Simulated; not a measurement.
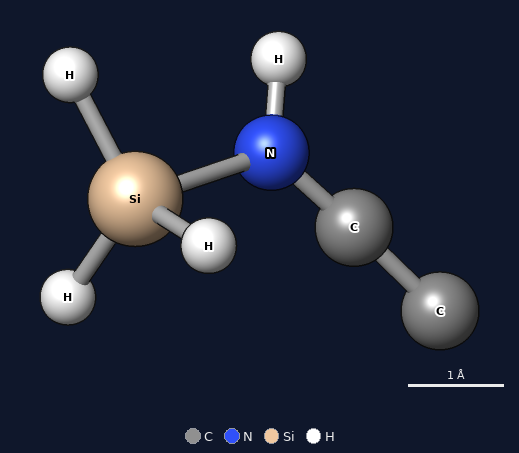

The structure as given in the input (ball-and-stick view, seen at a tilt). Bond lengths as drawn: C–C 1.34 Å, C–N 1.26 Å, H–N 1.04 Å, H–Si 1.48 Å and N–Si 1.94 Å.

Phonon calculation of C$_{2}$H$_{4}$NSi (charge +1)

System: C$_{2}$H$_{4}$NSi, charge +1, SMILES [C+]#CN[SiH3].
Method: RKS PBE0/cc-pVDZ.

It belongs to a series of runs on one base structure; here: vibrations at the highest image of the band.

Output:
```
Engine: dft, aarch64-unknown-linux-gnu
Functional definition: PBE0
  parameter a = 0.25
  parameter kappa = 0.804
  parameter beta = 0.06672455060314922
  exchange = (1 - a)*pbe_x(kappa = kappa, mu = beta*pi^2/3) + a*exact_x
  correlation = pbe_c(beta = beta)
873 factors; integrals over basis functions are off by at most 4.1e-4 eV
mean field evaluation 1: about -11480.2868 eV, gradient 4.8e1 eV
mean field evaluation 2: about -11470.3073 eV, gradient 8.0e1 eV
mean field evaluation 4: about -11485.5159 eV, gradient 3.4e0 eV
mean field evaluation 8: about -11485.5972 eV, gradient 3.2e-1 eV
mean field evaluation 16: about -11485.5976 eV, gradient 2.1e-5 eV
mean field -11485.59756039 eV, -422.0879251265 hartree, gradient 2.1e-5 eV, S^2 0.000000; 0 other end points of the search recorded, 0 dependent functions left out
the calculation of the forces begins
reference -11485.59758560 eV, -422.0879260530 hartree; 18, 18 occupied and 62, 62 virtual orbitals, 873 factors
these checks for a lower state are left out or cut short: stability, starts, cluster_reference, orbital_swaps, neighbouring_geometries, increment
873 factors; integrals over basis functions are off by at most 4.1e-4 eV
mean field -11485.59749132 eV, -422.0879225885 hartree, gradient 2.7e-6 eV, S^2 0.000000; 0 other end points of the search recorded, 0 dependent functions left out
[... from here on the field's lines of each further geometry are left out, up to the last ...]
the calculation of the forces begins
reference -11485.59757691 eV, -422.0879257338 hartree; 18, 18 occupied and 62, 62 virtual orbitals, 873 factors
these checks for a lower state are left out or cut short: stability, starts, cluster_reference, orbital_swaps, neighbouring_geometries, increment
873 factors; integrals over basis functions are off by at most 4.1e-4 eV
mean field -11485.59755270 eV, -422.0879248442 hartree, gradient 1.6e-6 eV, S^2 0.000000; 0 other end points of the search recorded, 0 dependent functions left out
the calculation of the forces begins
reference -11485.59757791 eV, -422.0879257705 hartree; 18, 18 occupied and 62, 62 virtual orbitals, 873 factors
WARN: phonons: modes at or below zero, which the zero-point energy, F, S and C_V leave out: 1, the lowest at -103.04 cm⁻¹. A minimum has none, and a first-order saddle one
Total energy: -11485.59758560 eV, -422.0879260530 hartree
Atom 0 at     2.344124    -0.034027    -1.681850 Å, force    -0.000340    -0.000387    -0.001042 eV/Å
Atom 1 at     1.502081    -0.173541    -0.646267 Å, force    -0.000645    -0.000889     0.003994 eV/Å
Atom 2 at     0.678065    -0.283400     0.296945 Å, force     0.005263     0.006165    -0.001423 eV/Å
Atom 3 at    -1.191777     0.237496     0.224108 Å, force     0.000909    -0.002357    -0.001359 eV/Å
Atom 4 at     1.052511    -0.686565     1.175212 Å, force    -0.000911    -0.002727    -0.001663 eV/Å
Atom 5 at    -1.686389    -0.633378    -0.871939 Å, force    -0.002182     0.000158     0.001263 eV/Å
Atom 6 at    -1.625171    -0.109154     1.598719 Å, force    -0.002329     0.000112     0.000437 eV/Å
Atom 7 at    -1.073455     1.682568    -0.094938 Å, force     0.000235    -0.000074    -0.000207 eV/Å
Dipole moment:    -0.200919    -0.117966     0.490918 e Å
Vibrations: -103.04 143.05 188.59 379.38 515.35 540.78 681.81 740.11 872.11 904.88 907.85 1140.17 1344.01 2031.33 2268.60 2310.44 2324.53 3371.70 cm⁻¹, zero-point energy 1.281047 eV
```

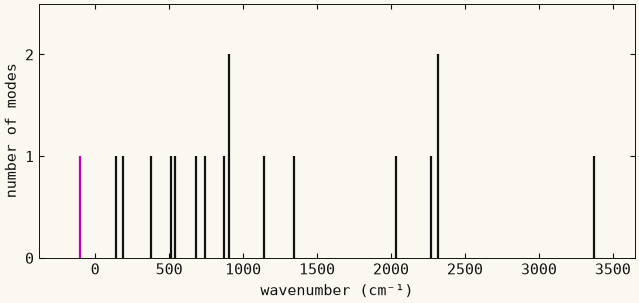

Harmonic vibrational wavenumbers from the force constants; neighbouring modes closer than 16 cm⁻¹ are counted in one stick, and imaginary ones are drawn at negative wavenumbers. 18 modes from 103i to 3372 cm⁻¹, 1 imaginary beyond 8i (103i cm⁻¹): a first-order saddle point, if the geometry is stationary.

This output came from the following input.

Input file:
```yaml
crystal:
  periodic: [false, false, false]
  atoms:
    - { symbol: C, position_ang: [2.344124, -0.034027, -1.68185] }
    - { symbol: C, position_ang: [1.502081, -0.173541, -0.646267] }
    - { symbol: "N", position_ang: [0.678065, -0.2834, 0.296945] }
    - { symbol: Si, position_ang: [-1.191777, 0.237496, 0.224108] }
    - { symbol: H, position_ang: [1.052511, -0.686565, 1.175212] }
    - { symbol: H, position_ang: [-1.686389, -0.633378, -0.871939] }
    - { symbol: H, position_ang: [-1.625171, -0.109154, 1.598719] }
    - { symbol: H, position_ang: [-1.073455, 1.682568, -0.094938] }
total_charge: 1
basis:
  gaussian: { orbitals: cc-pVDZ }
hamiltonian:
  xc: pbe0
phonons: {}
```

Command:
```bash
dft run input.yaml --threads 1 --pin off --max-ram 2048MiB --backend cpu --events-out ev --progress --plain --runs-dir out
```

Key numbers:

- outcome: converged
- total energy: −11485.5976 eV
- mean-field energy: −11485.5976 eV
- largest force (length of the vector): 0.008 eV/Å
- hardware: 1 thread of Arm Neoverse V2, 24 GiB of memory available, shared host
- wall time: 86 s
- peak memory: 0.14 GiB
